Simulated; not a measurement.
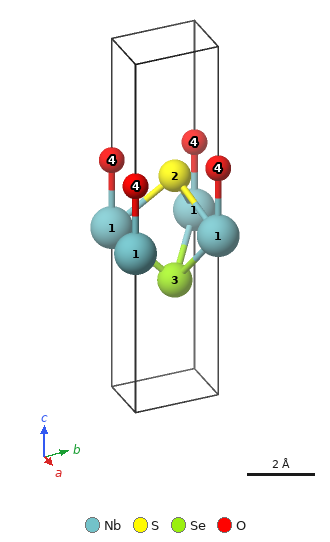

*The input geometry (ball-and-stick view of the cell of the calculation, with the vacuum cut short, seen slightly off an axis; atoms are numbered from 1 in the order of the input). An atom can appear more than once, as a periodic image.*

Geometry relaxation, with input and output: NbSeSO (part 1 of 2)

- system: NbSeSO (slab, 4 atoms in the cell)
- method: DFT PBE+D3(BJ), scalar-relativistic, plane waves, PAW, spin-polarised

The input holds or restrains some coordinates. Forces given for the steps count only the free coordinates. Figures and captions count atoms from 1; the log counts them from 0 in places.

### The input
```yaml
crystal:
  lattice:
    - [3.3773690776, 0.0, 0.0]
    - [-1.6886845388, 2.9248874192, 0.0]
    - [0.0, 0.0, 18.7427108773]
  atoms:
    - { symbol: Nb, position: [0.0, 0.0, 0.3059813539] }
    - { symbol: S, position: [0.3333333333, 0.6666666667, 0.3864281386] }
    - { symbol: Se, position: [0.3333333333, 0.6666666667, 0.2134162996] }
    - { symbol: O, position: [1.0, 1.0, 0.4178268383], spin: 2.0 }
basis:
  ecutwfc: 420
kpoints:
  mp_grid: { grid: [9, 9, 1] }
hamiltonian:
  xc: pbe
  dispersion: d3bj
scf:
  occupations: { method: gaussian, width: 0.1 }
output:
  forces: true
  eigenvalues: true
  populations: true
magnetization:
  spin_polarized: true
relax:
  adjacent_minimum: "off"
  f_tol: 0.025
  max_steps: 16
  constraints: [{ sites: [0, 1, 2] }, { sites: [3], fix: xy }]
efield:
  axis: 3
  dipole_correction: true
  ramp_width: 0.04
```

Machine: 1 thread of Arm Neoverse V2, 24 GiB of memory available, shared host.

Command:
```bash
dft run input.yaml --threads 1 --pin off --max-ram 3072MiB --backend cpu --events-out ev --progress --plain --runs-dir out
```

### The program's output
```
Engine: dft, aarch64-unknown-linux-gnu
Pseudopotentials: kind: paw
Pseudopotential: Nb, paw, valence charge 13, recommended cutoff 420 eV (normal), Nb.paw
Pseudopotential: S, paw, valence charge 6, recommended cutoff 420 eV (normal), S.paw
Pseudopotential: Se, paw, valence charge 16, recommended cutoff 420 eV (normal), Se.paw
Pseudopotential: O, paw, valence charge 6, recommended cutoff 420 eV (normal), O.paw
Functional definition: PBE
  parameter kappa = 0.804
  parameter beta = 0.06672455060314922
  exchange = pbe_x(kappa = kappa, mu = beta*pi^2/3)
  correlation = pbe_c(beta = beta)
Crystal: 4 atoms, lattice volume = 185.148 Å³
Basis set: ecut = 420 eV, 3651 PW (Γ), exchange–correlation on 48×48×256 points (8 copies of the dense FFT grid, shifted against one another)
Bands: 26, of which v1, the nominal top of the filled ones, is band 21 counted from 1 (20 counted from 0)
Symmetry: 6 space group operations
k-points: 12 of 81 (time reversal used)
Non-local potential: Nb, projectors of the file, l = 0: 3, l = 1: 2, l = 2: 2, l = 3: 1
Non-local potential: S, projectors of the file, l = 0: 2, l = 1: 2, l = 2: 2
Non-local potential: Se, projectors of the file, l = 0: 2, l = 1: 2, l = 2: 3, l = 3: 1
Non-local potential: O, projectors of the file, l = 0: 2, l = 1: 2, l = 2: 1
PAW form: soft (Blöchl's): semilocal exchange-correlation on the pseudo side does not see the compensation charge
PAW one-centre angular grid: Nb, 590 points (default); XC on 64 Gauss nodes
PAW one-centre angular grid: S, 110 points (default); XC on 64 Gauss nodes
PAW one-centre angular grid: Se, 590 points (default); XC on 64 Gauss nodes
PAW one-centre angular grid: O, 110 points (default); XC on 64 Gauss nodes
Initial density: superposition of atomic densities (neutral atoms: chi_scale 0, normalization atom)
Starting moments: Σ|m| = 2 μB on 1 of 4 sites
Initial wavefunctions: pseudopotential atomic-orbital guess
Functional: x = pbe(κ = 0.804, μ = 0.2195149727645171), c = pbe(β = 0.06672455060314922)
SCF iter   1: F=—  HF=-11489.949289 eV  |F-HF|=—  |Δ(HF+E_count)|=         —  Δρ=3.73e-2 (↑2.49e-2 ↓3.73e-2)  dr2=4.96e0  dr2_m=9.40e-1  M=0.910 μB ∫|m|=1.079 μB  β_m=0.55  ethr=3.10e-3  p=-0.000 e·Å  D=-1.10e-5 V/Å  ΔV_dip=0.00 eV  dr2_dipole=4.26e-2  V_vac-E_F(+/−)=5.92/5.92 eV  ⟨swp⟩=8.7  Hψ=3236  notcnv=0
Mixer restart at iter 1: flushing history
efield: sawtooth ramp at fractional position 0.7956 (placed from the atoms, in the widest stretch of the axis that holds none; the zero of the levels goes with the place), width 0.0400; the density the first Hamiltonian is built on has a dipole p = -0.000 e·Å; the dipole correction subtracts the counter field D = -1.10e-5 V/Å, which shifts the + side's vacuum level by +0.00 eV against the − side's; the planar-averaged density in the ramp window peaks in size at 9.1e-6 e/Å³
preconditioner: auto → LDOS  [metal: Δε(μ)=0.103 eV  Ē_g=9.538 eV  σ=0.100 eV  W_gap=0.45  n_scr=12 (ndim 8)  ℏωp=12.8 eV  f_vac=0.623  D(μ)=2.70/eV (n_scr^D=8)]
spin=Collinear: LDOS preconditioning applied to the charge; magnetization (m = ρ↑ − ρ↓) channel mixes plain (no charge-response kernel on spin).
SCF iter   2: F=—  HF=-11490.221136 eV  |F-HF|=—  |Δ(HF+E_count)|=   2.72e-1  Δρ=2.32e-2 (↑1.77e-2 ↓2.32e-2)  dr2=1.79e0  dr2_m=4.46e-1  M=0.621 μB ∫|m|=0.850 μB  β_m=0.50  ethr=3.10e-3  p=0.004 e·Å  D=4.31e-3 V/Å  ΔV_dip=-0.08 eV  dr2_dipole=7.90e-3  V_vac-E_F(+/−)=5.71/5.80 eV  ⟨swp⟩=2.0  Hψ=1156  notcnv=0  defer=29  κ⁻¹=1.0e0(r=1)
preconditioner: auto → none  [insulator: Δε(μ)=0.139 eV  Ē_g=9.267 eV  σ=0.100 eV  W_gap=0.60  n_scr=12 (ndim 8)  ℏωp=12.8 eV  f_vac=0.627  D(μ)=1.98/eV (n_scr^D=8)  ε∞_Penn≈2.9]
density mixer auto → broyden: gapped, with few screened modes (density of states about μ 0.85 of a free-electron gas's, 12 screened modes)
SCF iter   3: F=—  HF=-11490.757476 eV  |F-HF|=—  |Δ(HF+E_count)|=   5.36e-1  Δρ=1.01e-2 (↑1.01e-2 ↓6.58e-3)  dr2=3.16e-1  dr2_m=6.36e-2  M=0.215 μB ∫|m|=0.446 μB  β_m=0.55  ethr=3.10e-3  p=-0.018 e·Å  D=-1.79e-2 V/Å  ΔV_dip=0.34 eV  dr2_dipole=1.24e-2  V_vac-E_F(+/−)=5.88/5.54 eV  ⟨swp⟩=2.9  Hψ=1172  notcnv=0  defer=29  κ⁻¹=4.2e-2(r=2)
SCF iter   4: F=—  HF=-11490.730766 eV  |F-HF|=—  |Δ(HF+E_count)|=   2.67e-2  Δρ=7.04e-3 (↑5.87e-3 ↓7.04e-3)  dr2=2.47e-1  dr2_m=4.35e-2  M=0.239 μB ∫|m|=0.434 μB  β_m=0.66  ethr=7.70e-4  p=0.017 e·Å  D=1.66e-2 V/Å  ΔV_dip=-0.31 eV  dr2_dipole=5.91e-2  V_vac-E_F(+/−)=5.44/5.76 eV  ⟨swp⟩=2.5  Hψ=1000  notcnv=0  defer=28  κ⁻¹=1.8e-2(r=3)
SCF iter   5: F=—  HF=-11491.097088 eV  |F-HF|=—  |Δ(HF+E_count)|=         —  Δρ=9.95e-3 (↑9.84e-3 ↓9.95e-3)  dr2=1.03e-1  dr2_m=1.52e-1  M=0.010 μB ∫|m|=0.115 μB  β_m=0.30  ethr=6.01e-4  p=-0.025 e·Å  D=-2.41e-2 V/Å  ΔV_dip=0.45 eV  dr2_dipole=1.44e-2  V_vac-E_F(+/−)=5.55/5.10 eV  ⟨swp⟩=2.1  Hψ=831  notcnv=0  defer=27  κ⁻¹=1.8e-2(r=3)
SCF iter   6: F=—  HF=-11490.978459 eV  |F-HF|=—  |Δ(HF+E_count)|=   1.19e-1  Δρ=3.60e-3 (↑3.26e-3 ↓3.60e-3)  dr2=1.73e-2  dr2_m=1.82e-2  M=-0.009 μB ∫|m|=0.053 μB  β_m=0.37  ethr=2.52e-4  p=-0.025 e·Å  D=-2.46e-2 V/Å  ΔV_dip=0.46 eV  dr2_dipole=1.34e-3  V_vac-E_F(+/−)=5.64/5.18 eV  ⟨swp⟩=2.2  Hψ=1110  notcnv=0  defer=24  κ⁻¹=7.6e-3(r=4)
SCF iter   7: F=—  HF=-11490.947255 eV  |F-HF|=—  |Δ(HF+E_count)|=   3.12e-2  Δρ=9.46e-4 (↑8.66e-4 ↓9.46e-4)  dr2=2.18e-3  dr2_m=8.86e-4  M=-0.015 μB ∫|m|=0.026 μB  β_m=0.33  ethr=4.21e-5  p=-0.023 e·Å  D=-2.21e-2 V/Å  ΔV_dip=0.41 eV  dr2_dipole=2.62e-4  V_vac-E_F(+/−)=5.71/5.29 eV  ⟨swp⟩=2.0  Hψ=937  notcnv=0  defer=24  κ⁻¹=5.9e-4(r=5)
SCF iter   8: F=—  HF=-11490.947767 eV  |F-HF|=—  |Δ(HF+E_count)|=   5.12e-4  Δρ=5.67e-4 (↑5.55e-4 ↓5.67e-4)  dr2=2.84e-4  dr2_m=4.22e-4  M=-0.007 μB ∫|m|=0.016 μB  β_m=0.41  ethr=5.33e-6  p=-0.024 e·Å  D=-2.32e-2 V/Å  ΔV_dip=0.43 eV  dr2_dipole=3.37e-5  V_vac-E_F(+/−)=5.70/5.27 eV  ⟨swp⟩=2.1  Hψ=890  notcnv=0  defer=24  κ⁻¹=8.8e-5(r=6)
SCF iter   9: F=—  HF=-11490.946891 eV  |F-HF|=—  |Δ(HF+E_count)|=   8.76e-4  Δρ=1.11e-4 (↑1.01e-4 ↓1.11e-4)  dr2=1.05e-5  dr2_m=1.49e-5  M=-0.002 μB ∫|m|=0.005 μB  β_m=0.43  ethr=6.94e-7  p=-0.023 e·Å  D=-2.23e-2 V/Å  ΔV_dip=0.42 eV  dr2_dipole=2.53e-7  V_vac-E_F(+/−)=5.70/5.28 eV  ⟨swp⟩=2.2  Hψ=1161  notcnv=0  defer=24  κ⁻¹=4.8e-6(r=7)
SCF iter  10: F=—  HF=-11490.946904 eV  |F-HF|=—  |Δ(HF+E_count)|=   1.32e-5  Δρ=5.87e-5 (↑4.90e-5 ↓5.87e-5)  dr2=4.87e-6  dr2_m=3.87e-6  M=-0.001 μB ∫|m|=0.003 μB  β_m=0.65  ethr=2.56e-8  p=-0.023 e·Å  D=-2.24e-2 V/Å  ΔV_dip=0.42 eV  dr2_dipole=2.63e-7  V_vac-E_F(+/−)=5.70/5.28 eV  ⟨swp⟩=2.9  Hψ=1279  notcnv=0  defer=24  κ⁻¹=7.9e-7(r=8)
SCF iter  11: F=—  HF=-11490.946905 eV  |F-HF|=—  |Δ(HF+E_count)|=   1.26e-7  Δρ=1.57e-5 (↑1.57e-5 ↓9.88e-6)  dr2=1.22e-6  dr2_m=1.44e-7  M=-0.000 μB ∫|m|=0.001 μB  β_m=0.30  ethr=1.19e-8  p=-0.023 e·Å  D=-2.23e-2 V/Å  ΔV_dip=0.42 eV  dr2_dipole=6.81e-8  V_vac-E_F(+/−)=5.70/5.28 eV  ⟨swp⟩=2.0  Hψ=1122  notcnv=0  defer=24  κ⁻¹=3.2e-7(r=8)
SCF iter  12: F=—  HF=-11490.946904 eV  |F-HF|=—  |Δ(HF+E_count)|=   7.92e-7  Δρ=8.48e-6 (↑8.48e-6 ↓6.81e-6)  dr2=4.41e-8  dr2_m=8.17e-8  M=-0.000 μB ∫|m|=0.000 μB  β_m=0.40  ethr=2.97e-9  p=-0.023 e·Å  D=-2.23e-2 V/Å  ΔV_dip=0.42 eV  dr2_dipole=1.90e-13  V_vac-E_F(+/−)=5.70/5.28 eV  ⟨swp⟩=2.6  Hψ=1168  notcnv=0  defer=24  κ⁻¹=2.1e-7(r=8)
SCF iter  13: F=—  HF=-11490.946903 eV  |F-HF|=—  |Δ(HF+E_count)|=   2.48e-7  Δρ=3.26e-6 (↑3.26e-6 ↓2.86e-6)  dr2=6.58e-9  dr2_m=1.34e-8  M=-0.000 μB ∫|m|=0.000 μB  β_m=0.34  ethr=1.07e-10  p=-0.023 e·Å  D=-2.23e-2 V/Å  ΔV_dip=0.42 eV  dr2_dipole=3.58e-11  V_vac-E_F(+/−)=5.70/5.28 eV  ⟨swp⟩=3.5  Hψ=1379  notcnv=0  defer=24  κ⁻¹=5.4e-8(r=8)
SCF iter  14: F=-11490.946903 eV  HF=-11490.946903 eV  |F-HF|=1.50e-8  |Δ(HF+E_count)|=   1.27e-7  Δρ=1.18e-6 (↑1.16e-6 ↓1.18e-6)  dr2=1.50e-9  dr2_m=2.07e-9  M=-0.000 μB ∫|m|=0.000 μB  ethr=1.61e-11  p=-0.023 e·Å  D=-2.23e-2 V/Å  ΔV_dip=0.42 eV  dr2_dipole=3.09e-10  V_vac-E_F(+/−)=5.70/5.28 eV  ⟨swp⟩=9.1  Hψ=2565  notcnv=0
WARN: the starting moments were not kept: the SCF closed with an absolute magnetisation of 1.1e-4 μB, where they sum to 2 μB in size (1 site). That is at most 0.1 of that sum. Measured as dr2_m measures the in/out step, that magnetisation stands 1.3e-9 eV from none, at or under the dr2_threshold of 1.6e-5 eV: it is no larger than a step whose dr2_m would equal this threshold. The system may hold no moment; this SCF shows only that its start led to no more than that. To try another start: raise the starting moments (crystal.atoms[].spin, magnetization.per_species, magnetization.initial_magnetization, or on a non-collinear deck that types none of these the spinor_matrix: blocks that start its atoms; where the total moment is fixed, keep their sum and leave initial_magnetization as it is; typed ones take the place of any that the run laid by itself, positive ones on a crystal's lanthanoids without a Hubbard term where scf.initial_density.shell_occupations: [] is typed) or, if the notice of its spin-set hold's release reads "site moments contracting" or "site moments show no strong build", lengthen the hold (scf.mixing.spin_hold: { on: { confirm: 4 } }). Each may lead to a state that holds a moment. A second SCF, from the converged charge density, with the starting moments and any scf.initial_density.shell_occupations laid on it anew, would have followed, and was not run: the deck does not ask for one (magnetization.retry_lost_moments is false, the default). To let it run, set magnetization.retry_lost_moments: true and run the deck again, where that key's refused combinations let it; where memory then withholds it, that run's warning says so.
SCF 1 converged in 14 iterations: F = -11490.946903 eV  dr2 = 1.50e-9
  greatest PAW one-centre occupation: 1.000 electrons in one spin orbital (limit 2), on the Se atom at site 2 (counted from 0), in its partial waves of l = 2
relax step   1: F+E_penalty+E_count = -11490.94690337 eV  Δ(F+E_penalty+E_count) = +0.000e0 eV  max|allowed force component| = 5.373e-1 eV/Å  Δτ_max = 0.0000 Å  (14 SCF iters, dr2 threshold 1.56e-5 eV, accepted)
Initial density: handed on by an earlier stage of this run
Starting moments: Σ|m| = 2 μB on 1 of 4 sites; this step starts from the density that it was given
Initial wavefunctions: those handed on with the density
iter 1 solved again at ethr=1.34e-5 eV; its pass at ethr=3.10e-3 eV (dr2=5.50e-3 eV) is discarded
SCF iter   1: F=—  HF=-11490.951526 eV  |F-HF|=—  |Δ(HF+E_count)|=         —  Δρ=2.12e-3 (↑2.08e-3 ↓2.12e-3)  dr2=5.60e-3  dr2_m=6.92e-3  M=0.003 μB ∫|m|=0.014 μB  β_m=0.30  ethr=1.34e-5  p=-0.023 e·Å  D=-2.23e-2 V/Å  ΔV_dip=0.42 eV  dr2_dipole=1.54e-3  V_vac-E_F(+/−)=5.74/5.32 eV  ⟨swp⟩=2.0  Hψ=1964  notcnv=0  defer=15
efield: sawtooth ramp at fractional position 0.7956 (handed on by an earlier solve), width 0.0400; the density the first Hamiltonian is built on has a dipole p = -0.023 e·Å; the dipole correction subtracts the counter field D = -2.23e-2 V/Å, which shifts the + side's vacuum level by +0.42 eV against the − side's; the planar-averaged density in the ramp window peaks in size at 8.5e-6 e/Å³
preconditioner: auto → none  [insulator: Δε(μ)=0.299 eV  Ē_g=9.453 eV  σ=0.100 eV  W_gap=0.87  n_scr=12 (ndim 8)  ℏωp=13.1 eV  f_vac=0.635  D(μ)=1.02/eV (n_scr^D=4)  ε∞_Penn≈2.9]
SCF iter   2: F=—  HF=-11490.955642 eV  |F-HF|=—  |Δ(HF+E_count)|=   4.12e-3  Δρ=1.81e-3 (↑1.81e-3 ↓1.72e-3)  dr2=3.97e-2  dr2_m=3.78e-3  M=0.002 μB ∫|m|=0.011 μB  β_m=0.30  ethr=1.34e-5  p=-0.040 e·Å  D=-3.88e-2 V/Å  ΔV_dip=0.73 eV  dr2_dipole=1.10e-2  V_vac-E_F(+/−)=5.90/5.17 eV  ⟨swp⟩=2.0  Hψ=823  notcnv=0  defer=20  κ⁻¹=1.0e0(r=1)
density mixer auto → broyden: gapped, with few screened modes (density of states about μ 0.81 of a free-electron gas's, 12 screened modes)
SCF iter   3: F=—  HF=-11490.953815 eV  |F-HF|=—  |Δ(HF+E_count)|=   1.83e-3  Δρ=1.45e-3 (↑1.45e-3 ↓1.40e-3)  dr2=6.86e-4  dr2_m=3.24e-3  M=0.002 μB ∫|m|=0.010 μB  β_m=0.30  ethr=1.34e-5  p=-0.027 e·Å  D=-2.66e-2 V/Å  ΔV_dip=0.50 eV  dr2_dipole=1.22e-4  V_vac-E_F(+/−)=5.80/5.30 eV  ⟨swp⟩=2.0  Hψ=805  notcnv=0  defer=15  κ⁻¹=5.4e-3(r=2)
SCF iter   4: F=—  HF=-11490.956114 eV  |F-HF|=—  |Δ(HF+E_count)|=   2.30e-3  Δρ=7.28e-4 (↑7.28e-4 ↓6.93e-4)  dr2=1.60e-3  dr2_m=7.51e-4  M=0.001 μB ∫|m|=0.005 μB  β_m=0.39  ethr=1.67e-6  p=-0.030 e·Å  D=-2.95e-2 V/Å  ΔV_dip=0.55 eV  dr2_dipole=9.12e-5  V_vac-E_F(+/−)=5.81/5.26 eV  ⟨swp⟩=2.1  Hψ=1129  notcnv=0  defer=15  κ⁻¹=5.2e-3(r=3)
SCF iter   5: F=—  HF=-11490.956460 eV  |F-HF|=—  |Δ(HF+E_count)|=   3.46e-4  Δρ=1.88e-4 (↑1.88e-4 ↓1.74e-4)  dr2=4.80e-5  dr2_m=4.48e-5  M=0.000 μB ∫|m|=0.002 μB  β_m=0.34  ethr=1.67e-6  p=-0.029 e·Å  D=-2.85e-2 V/Å  ΔV_dip=0.53 eV  dr2_dipole=8.85e-7  V_vac-E_F(+/−)=5.82/5.29 eV  ⟨swp⟩=2.0  Hψ=901  notcnv=0  defer=16  κ⁻¹=2.2e-4(r=4)
iter 6 did not close the SCF: its close was put off for a magnetic moment that had not settled (scf_convergence_deferred on its scf_iter line)
SCF iter   6: F=-11490.956460 eV  HF=-11490.956461 eV  |F-HF|=1.27e-6  |Δ(HF+E_count)|=   1.33e-6  Δρ=4.60e-5 (↑2.60e-5 ↓4.60e-5)  dr2=4.73e-6  dr2_m=8.76e-7  M=0.000 μB ∫|m|=0.001 μB  β_m=0.36  ethr=4.40e-8  p=-0.028 e·Å  D=-2.76e-2 V/Å  ΔV_dip=0.52 eV  dr2_dipole=5.28e-8  V_vac-E_F(+/−)=5.80/5.29 eV  ⟨swp⟩=8.7  Hψ=3185  notcnv=0  κ⁻¹=9.1e-6(r=5)
iter 7 did not close the SCF: its close was put off for a magnetic moment that had not settled (scf_convergence_deferred on its scf_iter line)
SCF iter   7: F=-11490.956459 eV  HF=-11490.956461 eV  |F-HF|=2.17e-6  |Δ(HF+E_count)|=   1.51e-7  Δρ=1.30e-5 (↑1.30e-5 ↓1.19e-5)  dr2=2.18e-6  dr2_m=1.24e-7  M=0.000 μB ∫|m|=0.000 μB  β_m=0.34  ethr=1.15e-8  p=-0.028 e·Å  D=-2.77e-2 V/Å  ΔV_dip=0.52 eV  dr2_dipole=4.42e-7  V_vac-E_F(+/−)=5.80/5.29 eV  ⟨swp⟩=3.5  Hψ=2155  notcnv=0  κ⁻¹=1.4e-6(r=6)
iter 8 did not close the SCF: its close was put off for a magnetic moment that had not settled (scf_convergence_deferred on its scf_iter line)
SCF iter   8: F=-11490.956461 eV  HF=-11490.956461 eV  |F-HF|=6.60e-8  |Δ(HF+E_count)|=   3.83e-8  Δρ=8.07e-6 (↑5.06e-6 ↓8.07e-6)  dr2=1.17e-7  dr2_m=3.87e-8  M=0.000 μB ∫|m|=0.000 μB  β_m=0.42  ethr=5.32e-9  p=-0.028 e·Å  D=-2.76e-2 V/Å  ΔV_dip=0.52 eV  dr2_dipole=1.50e-8  V_vac-E_F(+/−)=5.80/5.29 eV  ⟨swp⟩=2.0  Hψ=1618  notcnv=0  κ⁻¹=4.8e-7(r=7)
SCF iter   9: F=-11490.956461 eV  HF=-11490.956461 eV  |F-HF|=1.48e-8  |Δ(HF+E_count)|=   1.48e-7  Δρ=2.60e-6 (↑2.60e-6 ↓1.49e-6)  dr2=2.72e-8  dr2_m=3.74e-9  M=0.000 μB ∫|m|=0.000 μB  ethr=2.84e-10  p=-0.028 e·Å  D=-2.76e-2 V/Å  ΔV_dip=0.52 eV  dr2_dipole=4.02e-9  V_vac-E_F(+/−)=5.80/5.29 eV  ⟨swp⟩=1.0  Hψ=1624  notcnv=0
the starting moments were not kept: the SCF closed with an absolute magnetisation of 8.1e-5 μB, where they sum to 2 μB in size (1 site). That is at most 0.1 of that sum. Measured as dr2_m measures the in/out step, that magnetisation stands 3.4e-9 eV from none, at or under the dr2_threshold of 1.8e-5 eV: it is no larger than a step whose dr2_m would equal this threshold.
SCF 2 converged in 9 iterations: F = -11490.956461 eV  dr2 = 2.72e-8
relax step   2: F+E_penalty+E_count = -11490.95646148 eV  Δ(F+E_penalty+E_count) = -9.558e-3 eV  max|allowed force component| = 2.617e-1 eV/Å  Δτ_max = 0.0240 Å  (9 SCF iters, dr2 threshold 1.80e-5 eV, accepted)
```

Timing: the PBE+D3(BJ) relaxation behind this (4 atoms in its input) took 52 s on one thread of Arm Neoverse V2. The machine was shared, so the time is rough. The program was a development build.
